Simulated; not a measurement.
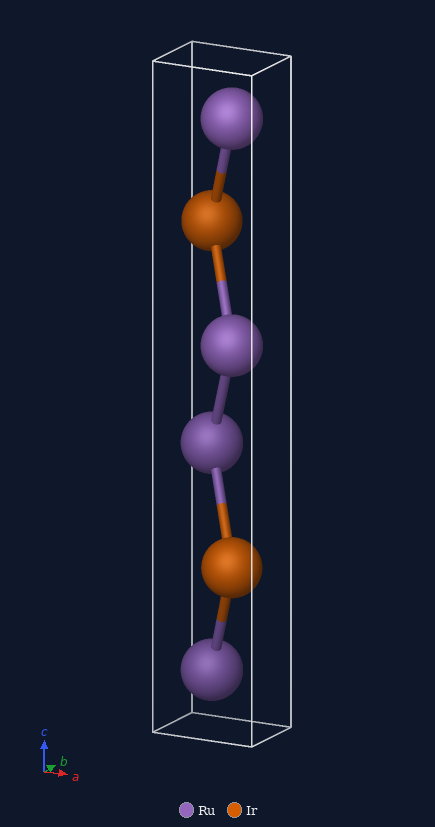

A ball-and-stick picture of a crystal structure, seen slightly off an axis. Lines trace the edges of the conventional unit cell. Cell: a = 2.73 Å, b = 2.73 Å, c = 13.00 Å, α = 90.00°, β = 90.00°, γ = 120.00°.

The structure comes from a structure type filled with these elements by a generator (whether the compound takes this form wasn't checked). Earlier steps of the study may have refined or changed the cell and positions. It was the input of a calculation with the program.

What is this?

Composition: IrRu2. It is primitive hexagonal, space group P6_3/mmc (No. 194). The cell holds 6 atoms (2 Ir, 4 Ru), Z = 2. Ru bonds to nine Ru and three Ir in an anticuboctahedral arrangement (about 2.6 to 2.7 Å to Ru, 2.7 Å to Ir). About every Ir there are six Ru and six Ir in an anticuboctahedral arrangement (about 2.7 Å to Ru, 2.7 Å to Ir). The bonds build a three-dimensional framework.

Theory: DFT PBE, scalar-relativistic, plane waves, PAW. Numerical settings: a cutoff energy of 420 eV, Brillouin-zone sampling on an 18×18×4 mesh, Gaussian smearing of 0.1 eV, no spin polarisation.

Metal or not?

A metal: bands cross the Fermi level.

Predict the Bader charges.

Ir -0.21 e; Ru +0.10 e.

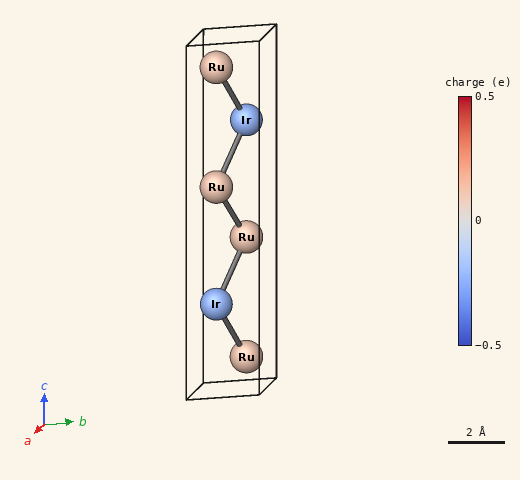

The atoms coloured by those charges. The run's cell of 6 atoms is drawn.

Has the structure come to rest?

Yes. All forces vanish to within 0.01 eV/Å. The pressure is 0.0 GPa, close to zero.

Time and hardware: the PBE single point behind this (6 atoms in its input) needed 94 s (wall time) on one thread of Arm Neoverse V2, with a peak memory of 0.78 GiB. Command: `dft run input.yaml --threads 1 --pin off --max-ram 2560MiB --backend cpu --events-out ev --progress --plain --runs-dir out`. The host was shared, and the program was a development build.
